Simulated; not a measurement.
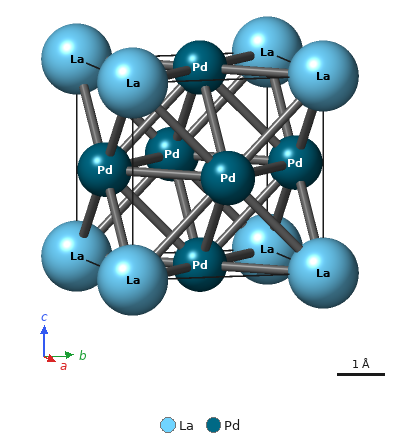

*The structure (ball-and-stick view of the cell of the calculation, seen slightly off an axis). An atom can appear more than once, as a periodic image.*

Near neighbours in the periodic cell (some may lie outside the picture): La has 12 Pd at 3.00 Å; Pd has 4 La at 3.00 Å and 8 Pd at 3.00 Å.

Run report: LaPd3, single-point calculation

- system: LaPd3 (4 atoms in the cell)
- method: DFT PBE, scalar-relativistic, plane waves, PAW, no spin polarisation

The structure was built on a prototype by a generator; it need not be a known phase.

**The program's output**
```
Engine: dft, x86_64-unknown-linux-gnu
Pseudopotentials: kind: paw
Pseudopotential: La, paw, valence charge 11, recommended cutoff 420 eV (normal), La.paw
Pseudopotential: Pd, paw, valence charge 18, recommended cutoff 420 eV (normal), Pd.paw
Functional definition: PBE
  parameter kappa = 0.804
  parameter beta = 0.06672455060314922
  exchange = pbe_x(kappa = kappa, mu = beta*pi^2/3)
  correlation = pbe_c(beta = beta)
Crystal: 4 atoms, lattice volume = 76.335 Å³
Basis set: ecut = 420 eV, 1503 PW (Γ), exchange–correlation on 60×60×60 points (8 copies of the dense FFT grid, shifted against one another)
Bands: 39, of which v1, the nominal top of the filled ones, is band 33 counted from 1 (32 counted from 0)
Symmetry: 48 space group operations
Space group: Pm-3m (ITA 221), of the structure as read, at distance tolerance 4.2e-5 Å
k-points: 10 of 64
Non-local potential: La, projectors of the file, l = 0: 3, l = 1: 2, l = 2: 2, l = 3: 3
Non-local potential: Pd, projectors of the file, l = 0: 2, l = 1: 2, l = 2: 2, l = 3: 1
PAW form: soft (Blöchl's): semilocal exchange-correlation on the pseudo side does not see the compensation charge
PAW one-centre angular grid: La, 590 points (default); XC on 64 Gauss nodes
PAW one-centre angular grid: Pd, 590 points (default); XC on 64 Gauss nodes
Initial density: superposition of atomic densities (neutral atoms: chi_scale 0, normalization atom), corrected by the library's trained network
Initial wavefunctions: pseudopotential atomic-orbital guess
Functional: x = pbe(κ = 0.804, μ = 0.2195149727645171), c = pbe(β = 0.06672455060314922)
SCF iter   1: F=—  HF=-27171.812108 eV  |F-HF|=—  |Δ(HF+E_count)|=         —  Δρ=1.91e-3  dr2=3.19e-3  ethr=1.77e-3  ⟨swp⟩=4.3  Hψ=1323  notcnv=0
preconditioner: auto → Resta (q_TF=auto, 2.656 Å⁻¹)  ε∞=15.6  [insulator: Δε(μ)=0.429 eV  Ē_g=6.941 eV  σ=0.100 eV  W_gap=0.76  n_scr=26 (ndim 8)  ℏωp=26.5 eV  f_vac=0.000  D(μ)=1.75/eV (n_scr^D=6)  ε∞_Penn≈15.6]
SCF iter   2: F=—  HF=-27171.811733 eV  |F-HF|=—  |Δ(HF+E_count)|=   3.75e-4  Δρ=1.17e-3  dr2=1.57e-3  ethr=4.91e-6  ⟨swp⟩=2.9  Hψ=693  notcnv=0
SCF iter   3: F=—  HF=-27171.811532 eV  |F-HF|=—  |Δ(HF+E_count)|=   2.01e-4  Δρ=2.52e-4  dr2=3.20e-5  ethr=2.41e-6  ⟨swp⟩=2.0  Hψ=532  notcnv=0
automatic band count: iteration 3 solves 38 bands in place of 39: the levels show a gap, and the empty bands left out lie too high to hold charge; the band table lists the bands solved (type scf.n_extra_bands for more)
SCF iter   4: F=—  HF=-27171.811641 eV  |F-HF|=—  |Δ(HF+E_count)|=   1.08e-4  Δρ=7.12e-5  dr2=4.41e-6  ethr=4.93e-8  ⟨swp⟩=2.2  Hψ=635  notcnv=0
SCF iter   5: F=—  HF=-27171.811641 eV  |F-HF|=—  |Δ(HF+E_count)|=   9.74e-8  Δρ=1.54e-5  dr2=1.26e-7  ethr=6.78e-9  ⟨swp⟩=2.1  Hψ=591  notcnv=0
SCF iter   6: F=-27171.811641 eV  HF=-27171.811641 eV  |F-HF|=1.32e-8  |Δ(HF+E_count)|=   3.80e-8  Δρ=6.05e-6  dr2=2.31e-8  ethr=1.54e-10  ⟨swp⟩=7.4  Hψ=1633  notcnv=0
SCF 1 converged in 6 iterations: F = -27171.811641 eV  dr2 = 2.31e-8
  greatest PAW one-centre occupation: 0.999 electrons in one spin orbital (limit 2), on the Pd atom at site 3 (counted from 0), in its partial waves of l = 0
```

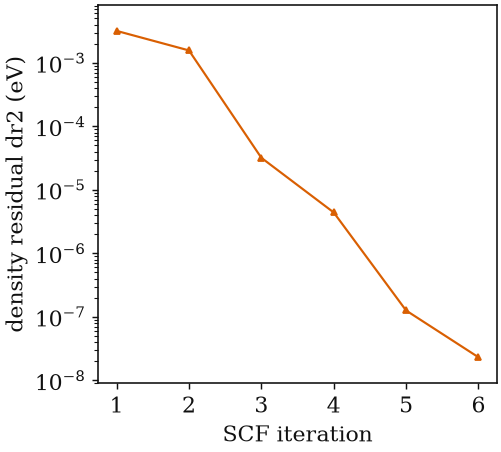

*Convergence of the self-consistent field: density residual dr2 against the SCF iteration.*

The residual falls at every step.

```
SCF converged after 6 iterations
Free energy (F): -27171.811641 eV
Harris-Foulkes:  -27171.811641 eV  (|F-HF|=1.32e-8)
Internal energy: -27171.802884 eV  (E = F + TS)
E sigma→0 (E₀):  -27171.807263 eV
Entropy (-TS):   -0.008756 eV (-2.189 meV/atom)
Fermi energy:    16.939402 eV
--- Per-component energies (eV) ---
  E_band       = -553.003043
  E_kinetic    = 1741.213748
  E_local      = -6767.135403  (includes V_loc(G=0)·N_el)
  E_nonlocal   = 748.172908
  E_hartree    = 2783.191798
  E_xc         = -646.990210
  E_vxc        = -784.458079  (∫ρ·V_xc dr)
  E_paw        = -16670.228936  (= ΣΔE_a)
  E_vpaw       = -1057.194274  (= ΣTr[D̂ρ^β])
  E_aug_tail   = 0.000644  (compensation charges beyond the density's cutoff)
  E_ewald      = -8360.027433
  E_smearing   = -0.008756  (= −TS)
  E_closure    = 0.000000  (closes the sum)
  Σ components = -27171.811641   (vs F -27171.811641, Δ=0.00e0)
--- Forces (eV/Å), atoms counted from 1 ---
  atom   1  La     0.00000000    -0.00000000     0.00000000
  atom   2  Pd     0.00000000     0.00000000     0.00000000
  atom   3  Pd     0.00000000    -0.00000000     0.00000000
  atom   4  Pd     0.00000000    -0.00000000     0.00000000
  max |Σ_I F_I| component: 2.60e-28 eV/Å
--- Stress (GPa, compression-positive) ---
       -0.285281      -0.000000       0.000000
        0.000000      -0.285281       0.000000
        0.000000       0.000000      -0.285281
  P = ⅓ Tr σ = -0.2853 GPa (-2.853 kbar)
--- Band table (eV; the first three rows and the last of 10) ---
  k-point 0: bands = ["-67.2872", "-67.2709", "-67.2709", "-33.1001", "-33.1001", "-33.1001", "-33.0681", "-33.0681", "-33.0681", "-32.9029", "-32.9029", "-32.9029", "-15.0767", "1.1569", "1.1569", "1.1569", "11.2338", "12.0201", "12.0201", "12.5566", "12.5566", "12.5566", "12.7624", "14.3031", "14.3031", "14.3031", "15.4189", "15.4189", "15.8106", "16.2336", "16.2336", "16.2336", "19.1942", "19.1942", "19.1942", "19.4915", "19.4915", "19.4915"]
  k-point 1: bands = ["-67.2851", "-67.2729", "-67.2709", "-33.0940", "-33.0940", "-33.0932", "-33.0706", "-33.0706", "-33.0686", "-32.9112", "-32.9066", "-32.9066", "-15.0626", "0.9274", "1.1353", "1.1353", "11.9408", "12.4432", "12.5304", "12.7646", "12.9770", "12.9770", "13.1144", "14.0258", "14.5084", "14.5084", "15.1675", "15.3359", "15.4458", "15.4458", "15.5401", "16.2345", "17.3768", "19.1285", "19.1285", "19.3720", "19.5979", "19.5979"]
  k-point 2: bands = ["-67.2817", "-67.2763", "-67.2708", "-33.0855", "-33.0847", "-33.0847", "-33.0761", "-33.0761", "-33.0691", "-32.9201", "-32.9103", "-32.9103", "-15.0483", "0.7141", "1.1140", "1.1140", "12.9504", "13.0869", "13.1585", "13.3011", "13.3161", "13.5644", "14.0471", "14.0471", "14.0541", "14.0541", "14.7781", "14.8412", "14.8412", "15.2055", "15.3710", "15.4993", "16.2353", "18.6159", "18.6159", "19.1552", "19.5911", "19.7259"]
  k-point 9: bands = ["-67.2763", "-67.2763", "-67.2763", "-33.1237", "-33.1237", "-33.1237", "-33.0300", "-33.0300", "-33.0300", "-33.0098", "-32.8748", "-32.8748", "-15.0275", "0.9266", "0.9266", "0.9266", "12.2366", "12.2366", "12.2366", "13.0438", "13.8873", "13.8873", "13.8873", "14.4483", "14.4483", "14.4483", "14.5334", "14.5334", "15.9497", "15.9497", "15.9497", "16.9884", "18.7661", "18.7661", "18.7661", "19.1485", "19.1485", "19.1485"]
```

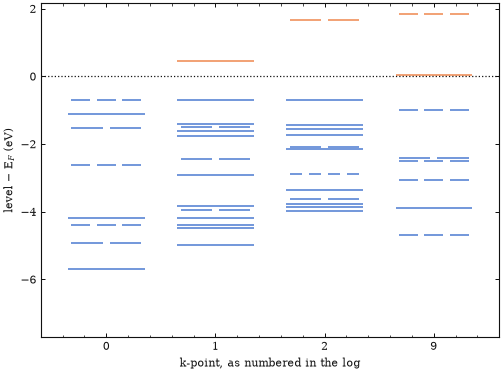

*Kohn–Sham levels near the Fermi level (dotted) at the few k-points that the log prints; levels within 0.02 eV of each other stand side by side.*

The system is metallic on the full mesh.

This output came from the following input.

**The input**
```yaml
crystal:
  lattice:
    - [4.24204549, 0.0, 0.0]
    - [0.0, 4.24204549, 0.0]
    - [0.0, 0.0, 4.24204549]
  atoms:
    - { symbol: La, position: [0.0, 0.0, 0.0] }
    - { symbol: Pd, position: [0.0, 0.5, 0.5] }
    - { symbol: Pd, position: [0.5, 0.5, 0.0] }
    - { symbol: Pd, position: [0.5, 0.0, 0.5] }
basis:
  ecutwfc: 420
kpoints:
  mp_grid: { grid: [4, 4, 4] }
hamiltonian:
  xc: pbe
scf:
  occupations: { method: gaussian, width: 0.1 }
output:
  forces: true
  stress: true
  eigenvalues: true
```

Command:
```bash
dft run input.yaml --threads 8 --pin off --max-ram 14336MiB --backend cpu --events-out ev --progress --plain --runs-dir out
```

**Key numbers**

| quantity | value |
| --- | --- |
| outcome | converged |
| space group (tolerance 0.01 Å) | Pm-3m (221) |
| electrons treated | 65 |
| free energy | −27171.8116 eV |
| Fermi energy | 16.939 eV |
| gap on the k-point mesh | none (metallic) |
| pressure | −0.29 GPa |
| largest force (length of the vector) | under 0.001 eV/Å |
| hardware | 8 threads of Intel Xeon (Granite Rapids), 32 GiB of memory available, shared host |
| peak memory | 0.47 GiB |

Run time: the PBE single point behind this (4 atoms in its input) needed 0.37 s of wall time on 8 threads of Intel Xeon 6975P-C (Granite Rapids). The machine was shared with other jobs. The program was a development build.
